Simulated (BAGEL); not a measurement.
# One shape, several levels: BHSClF (SMILES FB(S)Cl)

We compute a comparison of 4 runs (B3LYP/6-31G*, B3LYP/def2-SVPD, PBE0/def2-SVPD, RI-MP2/def2-SVPD) of BHSClF. 

Program for the calculation: BAGEL 1.2.2.

30 further runs of the same task are left out: 30 set aside as unsound or not needed.

### 1 The structure to begin with

BHSClF: 5 atoms, total charge 0, spin state singlet. As SMILES, `FB(S)Cl`. Geometry: relaxed at PBE0-D4/def2-TZVP. This is one conformer, not always the lowest.

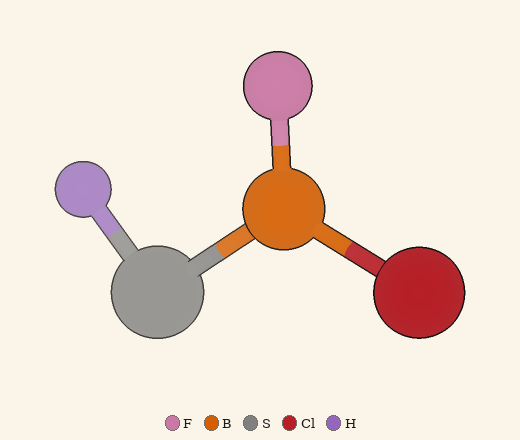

Viewed from a chosen angle; fluorine pink, boron orange, sulfur grey, chlorine red, hydrogen purple.

### 2 The energy at B3LYP/6-31G(d) (density fitting with qzvpp-jkfit, spherical functions) (run 1)

Input file calc.json:

```json
{ "bagel": [

{
  "title": "molecule",
  "basis": "6-31gs.json",
  "df_basis": "qzvpp-jkfit",
  "angstrom": true,
  "geometry": [
    { "atom": "F", "xyz": [      -0.530000,      -1.166500,       0.714900 ] },
    { "atom": "B", "xyz": [      -0.425100,      -0.151000,      -0.119600 ] },
    { "atom": "S", "xyz": [       1.059600,       0.851000,      -0.211000 ] },
    { "atom": "Cl", "xyz": [      -1.776300,       0.224400,      -1.165000 ] },
    { "atom": "H", "xyz": [       1.721700,       0.168500,       0.739200 ] }
  ]
},

{ "title": "ks", "xc_func": "b3lyp" },

{ "title": "print", "file": "orbitals.molden", "orbitals": true }

]}
```

The basis set 6-31G* is read from a file made from the Basis Set Exchange's data (not shown).

On the command line:

```console
BAGEL_NUM_THREADS=1 BAGEL calc.json > calc.out
```

The program printed:

```text
* using 1 threads per process

  ===============================================================
  ===============================================================

  *** Geometry ***

  { "atom" : "F", "xyz" : [     -1.001555,     -2.204366,      1.350965 ] },
  { "atom" : "B", "xyz" : [     -0.803323,     -0.285349,     -0.226011 ] },
  { "atom" : "S", "xyz" : [      2.002354,      1.608157,     -0.398732 ] },
  { "atom" : "Cl", "xyz" : [     -3.356721,      0.424055,     -2.201531 ] },
  { "atom" : "H", "xyz" : [      3.253541,      0.318419,      1.396886 ] },

  Number of auxiliary basis functions:      426

  Since a DF basis is specified, we compute 2- and 3-index integrals:
    o Being stored without compression. Storage requirement is 0.015 GB

  Number of basis functions:       66
  Number of electrons      :       48

    * METHOD: MOLECULE                             0.17

  *** Kohn-Sham DFT ***

    * Removing 8315 points whose weight is below 1.00e-10
    * Grid points: 66215

  === Nuclear Repulsion ===
   184.4371123517

       - DIIS with orbital gradients will be used.

  === KS iteration (b3lyp / 6-31gs.json) ===
      0       -966.84159328          0.14544835           0.23
      1       -951.51694916          0.19146692           0.22
      2       -953.29949975          0.16603641           0.22
      3       -982.05151017          0.06785814           0.23
      4       -983.51519751          0.02399114           0.22
      5       -983.65698726          0.02175700           0.22
      6       -983.77232027          0.00755449           0.22
      7       -983.79601186          0.00287599           0.22
      8       -983.79931736          0.00062909           0.24
      9       -983.79948600          0.00019663           0.23
     10       -983.79950812          0.00010032           0.22
     11       -983.79951223          0.00001276           0.22
     12       -983.79951226          0.00000798           0.22
     13       -983.79951228          0.00000192           0.22
     14       -983.79951228          0.00000016           0.22
     15       -983.79951228          0.00000005           0.22
     16       -983.79951228          0.00000002           0.22
     17       -983.79951228          0.00000001           0.22
    * SCF iteration converged.

    * Permanent dipole moment:
           (   -0.434891,     0.113866,    -0.330672) a.u.

    * METHOD: KS                                   4.28

    * METHOD: PRINT                                0.01

  ===============================================================
```

It took 4.8 s on 1 thread of Arm Neoverse V2, shared host; peak memory 0.25 GiB.

### 3 The energy at B3LYP/def2-SVPD (density fitting with qzvpp-jkfit) (run 2)

calc.json: that of step 2 with these lines changed.

```diff
@@ -4,3 +4,3 @@
   "title": "molecule",
-  "basis": "6-31gs.json",
+  "basis": "def2-svpd.json",
   "df_basis": "qzvpp-jkfit",
@@ -16,5 +16,12 @@
 
-{ "title": "ks", "xc_func": "b3lyp" },
+{
+  "title": "ks",
+  "xc_func": "b3lyp"
+},
 
-{ "title": "print", "file": "orbitals.molden", "orbitals": true }
+{
+  "title": "print",
+  "file": "orbitals.molden",
+  "orbitals": true
+}
```

The basis set def2-SVPD is read from a file made from the Basis Set Exchange's data (not shown).

On the command line:

```console
BAGEL_NUM_THREADS=1 BAGEL calc.json > calc.out
```

The program printed:

```text
* using 1 threads per process

  ===============================================================
  ===============================================================

  *** Geometry ***

  { "atom" : "F", "xyz" : [     -1.001555,     -2.204366,      1.350965 ] },
  { "atom" : "B", "xyz" : [     -0.803323,     -0.285349,     -0.226011 ] },
  { "atom" : "S", "xyz" : [      2.002354,      1.608157,     -0.398732 ] },
  { "atom" : "Cl", "xyz" : [     -3.356721,      0.424055,     -2.201531 ] },
  { "atom" : "H", "xyz" : [      3.253541,      0.318419,      1.396886 ] },

  Number of auxiliary basis functions:      426

  Since a DF basis is specified, we compute 2- and 3-index integrals:
    o Being stored without compression. Storage requirement is 0.038 GB

  Number of basis functions:      105
  Number of electrons      :       48

    * METHOD: MOLECULE                             0.19

  *** Kohn-Sham DFT ***

    * Removing 8315 points whose weight is below 1.00e-10
    * Grid points: 66215

  === Nuclear Repulsion ===
   184.4371123517

       - DIIS with orbital gradients will be used.

  === KS iteration (b3lyp / def2-svpd.json) ===
      0       -963.70472532          0.08508754           0.37
      1       -961.80519453          0.13208174           0.35
      2       -973.80981184          0.07623745           0.36
      3       -978.82160531          0.08453511           0.35
      4       -983.27035079          0.02171356           0.39
      5       -983.29425087          0.01661644           0.48
      6       -983.44922904          0.01044235           0.36
      7       -983.49778334          0.00329870           0.36
      8       -983.50419175          0.00127656           0.36
      9       -983.50498024          0.00032466           0.37
     10       -983.50503216          0.00009583           0.36
     11       -983.50503655          0.00001964           0.36
     12       -983.50503674          0.00000773           0.37
     13       -983.50503676          0.00000686           0.36
     14       -983.50503678          0.00000133           0.36
     15       -983.50503678          0.00000043           0.36
     16       -983.50503678          0.00000012           0.36
     17       -983.50503678          0.00000004           0.37
     18       -983.50503678          0.00000001           0.36
     19       -983.50503678          0.00000000           0.36
    * SCF iteration converged.

    * Permanent dipole moment:
           (   -0.430518,    -0.039203,    -0.194119) a.u.

    * METHOD: KS                                   7.67

    * METHOD: PRINT                                0.02

  ===============================================================
```

It took 8.4 s on 1 thread of Arm Neoverse V2, shared host; peak memory 0.35 GiB.

### 4 A single-point energy at PBE0/def2-SVPD (density fitting with qzvpp-jkfit) (run 3)

Input file input.json:

```json
{ "bagel": [

{
  "title": "molecule",
  "basis": "def2-svpd.json",
  "df_basis": "qzvpp-jkfit",
  "angstrom": true,
  "geometry": [
    { "atom": "F", "xyz": [   -0.530000,   -1.166500,    0.714900 ] },
    { "atom": "B", "xyz": [   -0.425100,   -0.151000,   -0.119600 ] },
    { "atom": "S", "xyz": [    1.059600,    0.851000,   -0.211000 ] },
    { "atom": "Cl", "xyz": [   -1.776300,    0.224400,   -1.165000 ] },
    { "atom": "H", "xyz": [    1.721700,    0.168500,    0.739200 ] }
  ]
},
{ "title": "ks", "xc_func": "pbe0" },
{ "title": "print", "file": "orbitals.molden", "orbitals": true }

]}
```

The basis set def2-SVPD is read from a file made from the Basis Set Exchange's data (not shown).

On the command line:

```console
BAGEL_NUM_THREADS=1 BAGEL input.json > input.out
```

The program printed:

```text
* using 1 threads per process

  ===============================================================
  ===============================================================

  *** Geometry ***

  { "atom" : "F", "xyz" : [     -1.001555,     -2.204366,      1.350965 ] },
  { "atom" : "B", "xyz" : [     -0.803323,     -0.285349,     -0.226011 ] },
  { "atom" : "S", "xyz" : [      2.002354,      1.608157,     -0.398732 ] },
  { "atom" : "Cl", "xyz" : [     -3.356721,      0.424055,     -2.201531 ] },
  { "atom" : "H", "xyz" : [      3.253541,      0.318419,      1.396886 ] },

  Number of auxiliary basis functions:      426

  Since a DF basis is specified, we compute 2- and 3-index integrals:
    o Being stored without compression. Storage requirement is 0.038 GB

  Number of basis functions:      105
  Number of electrons      :       48

    * METHOD: MOLECULE                             0.20

  *** Kohn-Sham DFT ***

    * Removing 8315 points whose weight is below 1.00e-10
    * Grid points: 66215

  === Nuclear Repulsion ===
   184.4371123517

       - DIIS with orbital gradients will be used.

  === KS iteration (pbe0 / def2-svpd.json) ===
      0       -963.31490169          0.08478106           0.36
      1       -959.69035512          0.12948070           0.35
      2       -972.79868966          0.08373517           0.36
      3       -978.96348919          0.07149180           0.34
      4       -982.85022830          0.01700033           0.36
      5       -982.97021976          0.00985504           0.38
      6       -983.04333869          0.00428283           0.34
      7       -983.05232601          0.00110274           0.34
      8       -983.05316488          0.00039689           0.35
      9       -983.05326051          0.00008404           0.34
     10       -983.05326349          0.00003323           0.34
     11       -983.05326395          0.00001421           0.34
     12       -983.05326406          0.00000139           0.35
     13       -983.05326406          0.00000056           0.35
     14       -983.05326406          0.00000026           0.35
     15       -983.05326406          0.00000008           0.35
     16       -983.05326406          0.00000003           0.35
     17       -983.05326406          0.00000001           0.35
    * SCF iteration converged.

    * Permanent dipole moment:
           (   -0.435392,    -0.026260,    -0.208063) a.u.

    * METHOD: KS                                   6.60

    * METHOD: PRINT                                0.02

  ===============================================================
```

Wall time 7.2 s (1 thread of Arm Neoverse V2, shared host); peak memory 0.35 GiB.

### 5 The energy at RI-MP2/def2-SVPD (density fitting with qzvpp-jkfit) (run 4)

Input file input.json:

```json
{ "bagel": [

{
  "title": "molecule",
  "basis": "def2-svpd.json",
  "df_basis": "qzvpp-jkfit",
  "angstrom": true,
  "geometry": [
    { "atom": "F", "xyz": [      -0.530000,      -1.166500,       0.714900 ] },
    { "atom": "B", "xyz": [      -0.425100,      -0.151000,      -0.119600 ] },
    { "atom": "S", "xyz": [       1.059600,       0.851000,      -0.211000 ] },
    { "atom": "Cl", "xyz": [      -1.776300,       0.224400,      -1.165000 ] },
    { "atom": "H", "xyz": [       1.721700,       0.168500,       0.739200 ] }
  ]
},

{ "title": "hf" },

{ "title": "mp2", "ncore": 12 }

]}
```

The basis set def2-SVPD is read from a file made from the Basis Set Exchange's data (not shown).

On the command line:

```console
BAGEL_NUM_THREADS=1 BAGEL input.json > input.out
```

The program printed:

```text
* using 1 threads per process

  ===============================================================
  ===============================================================

  *** Geometry ***

  { "atom" : "F", "xyz" : [     -1.001555,     -2.204366,      1.350965 ] },
  { "atom" : "B", "xyz" : [     -0.803323,     -0.285349,     -0.226011 ] },
  { "atom" : "S", "xyz" : [      2.002354,      1.608157,     -0.398732 ] },
  { "atom" : "Cl", "xyz" : [     -3.356721,      0.424055,     -2.201531 ] },
  { "atom" : "H", "xyz" : [      3.253541,      0.318419,      1.396886 ] },

  Number of auxiliary basis functions:      426

  Since a DF basis is specified, we compute 2- and 3-index integrals:
    o Being stored without compression. Storage requirement is 0.038 GB

  Number of basis functions:      105
  Number of electrons      :       48

    * METHOD: MOLECULE                             0.20

  *** RHF ***

  === Nuclear Repulsion ===
   184.4371123517

      * DIIS with orbital gradients will be used.

  === RHF iteration (def2-svpd.json) ===
      0       -981.31730258          0.01626311           0.10
      1       -981.44694839          0.01202167           0.09
      2       -981.51616547          0.00151941           0.09
      3       -981.51816527          0.00033602           0.09
      4       -981.51827304          0.00010040           0.09
      5       -981.51828330          0.00002102           0.11
      6       -981.51828376          0.00000706           0.10
      7       -981.51828380          0.00000245           0.09
      8       -981.51828381          0.00000096           0.10
      9       -981.51828381          0.00000024           0.09
     10       -981.51828381          0.00000008           0.09
     11       -981.51828381          0.00000002           0.09
     12       -981.51828381          0.00000001           0.09
    * SCF iteration converged.

    * Permanent dipole moment:
           (   -0.437780,    -0.020116,    -0.214750) a.u.

    * METHOD: HF                                   1.45

  *** RHF ***

  === Nuclear Repulsion ===
   184.4371123517

      * DIIS with orbital gradients will be used.

  === RHF iteration (def2-svpd.json) ===
      0       -981.51828381          0.00000000           0.09
    * SCF iteration converged.

    * Permanent dipole moment:
           (   -0.437780,    -0.020116,    -0.214750) a.u.

  === DF-MP2 calculation ===

    * freezing 12 orbitals
    * 3-index integral transformation done
    * assembly done

      MP2 correlation energy:   -0.5608872690      0.06

      MP2 total energy:       -982.0791710789

    * METHOD: MP2                                  0.26

  ===============================================================
```

Run time: 2.2 s. Hardware: 1 thread of Arm Neoverse V2, shared host; peak memory 0.13 GiB.

### 6 The series

```csv
run,level,frozen core orbitals,energy (Eh),dipole moment (D),HOMO energy (eV),LUMO energy (eV),wall time
1,"B3LYP/6-31G* (density fitting with qzvpp-jkfit, spherical functions)",–,-983.799512,1.42,-8.01,-0.56,4.8 s
2,B3LYP/def2-SVPD (density fitting with qzvpp-jkfit),–,-983.505037,1.20,-8.21,-1.02,8.4 s
3,PBE0/def2-SVPD (density fitting with qzvpp-jkfit),–,-983.053264,1.23,-8.48,-0.83,7.2 s
4,RI-MP2/def2-SVPD (density fitting with qzvpp-jkfit),12,-982.079171,–,–,–,2.2 s
```

### 7 Outcome

```
                                           quantity          value
                                run 4: total energy  -982.07917 Eh
run 4: correlation energy (12 core orbitals frozen)     -560.9 mEh
```

What this shows: Over runs 1, 2, 3 the dipole moment (its size) runs from 1.20 D (B3LYP/def2-SVPD) to 1.42 D (B3LYP/6-31G*). Over runs 1, 2, 3 the HOMO–LUMO gap runs from 7.19 eV (B3LYP/def2-SVPD) to 7.65 eV (PBE0/def2-SVPD). Totals of different functionals can't be ranked against each other. All runs together took 23 s, the longest 8.4 s.
